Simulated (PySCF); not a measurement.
C$_{4}$H$_{10}$B$_{2}$ (SMILES BC(B)(C)C=C)

Input

```
{"job": {"kind": "uv", "xc": "B3LYP", "basis": "def2-SVPD", "nstates": 8, "ntriplets": 3}, "charge": 0, "multiplicity": 1}
B     -0.759673     0.307106     1.403074
C     -0.281294    -0.047149    -0.061505
B     -0.483555     1.375964    -0.722032
C     -1.196989    -1.107826    -0.710758
C      1.154651    -0.503320    -0.126153
C      2.211565     0.116207     0.366345
H     -1.896059     0.243998     1.670129
H      0.007278     0.624069     2.223684
H      0.382481     2.158870    -0.723207
H     -1.506052     1.642749    -1.221948
H     -0.934253    -1.252922    -1.757795
H     -1.094049    -2.063511    -0.198197
H     -2.238883    -0.805069    -0.660429
H      1.291491    -1.442875    -0.648406
H      2.132468     1.053881     0.889600
H      3.203275    -0.291228     0.266187
```

Launched as:

```sh
OMP_NUM_THREADS=1 python probes_run.py task.json out
```

Geometry: GFN2-xTB.

Method: B3LYP/def2-SVPD, SCF density, gas phase (PySCF 2.14.0).

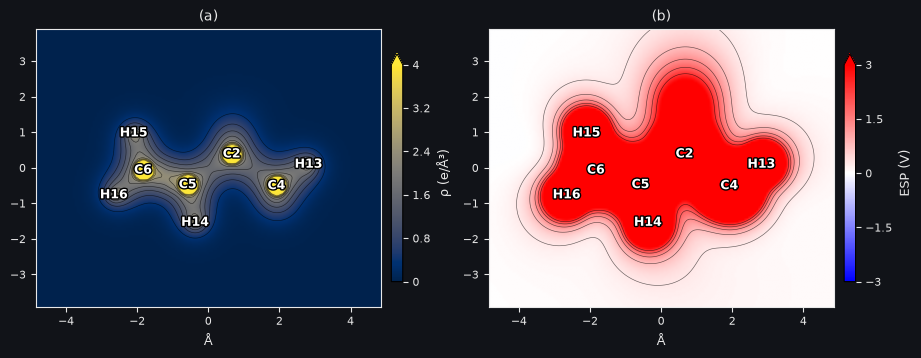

Figure 1. (a) electron density; (b) molecular electrostatic potential on the plane of atoms C2, C5 and C6.

> Read the bonding off the picture.

- The plane passes through C and H nuclei.
- C–C (1.32 Å): the density is about 2.4 e/Å³ at the midpoint.
- C–H (1.08 Å): ρ is about 2 e/Å³ halfway.
- C–C (1.51 Å): the density is about 1.7 e/Å³ at the midpoint.
- The potential has no marked negative region in this plane.

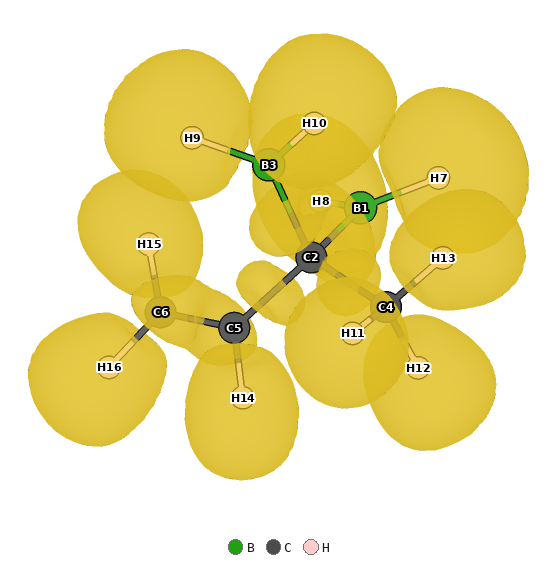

Figure 2. Isosurface of the ELF at 0.75 (yellow), seen at an oblique angle. Core shells and regions of very low density are left out.

> Describe the localisation domains.

At this value the surface marks out three regions between bonded C–C atoms (shared pairs), ten regions around hydrogen nuclei and one region on C in which the atom's valence shell and bonds are merged. Profiles from the grid: C–C (1.32 Å): the ELF peaks at about 0.95 between the atoms: a multiple bond. C–B (1.58 Å): the ELF peaks at about 0.95 between the atoms: a covalent bond.

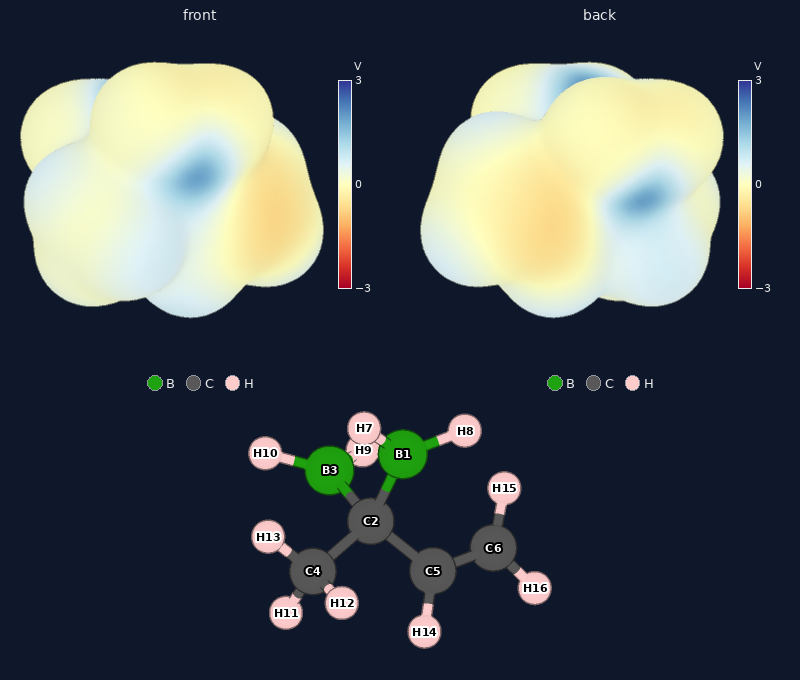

Figure 3. The molecular electrostatic potential painted on the density surface at 0.002 e/bohr³, seen from the front and from behind; the colour scale runs from red (negative) to blue (positive). The bare structure is drawn below in the same view.

> Describe the electrostatic potential map.

The most negative region (about −0.6 V, or −14 kcal/mol for a unit charge) lies over the π face of C5 and C6, the most positive (about +2.2 V, or +51 kcal/mol for a unit charge) over B1 and B3.

The TDDFT B3LYP/def2-SVPD run behind this (16 atoms in its input) took 38 s of wall time on one thread of Arm Neoverse V1, with a peak memory of 0.79 GiB. The host was shared, so the time is rough.
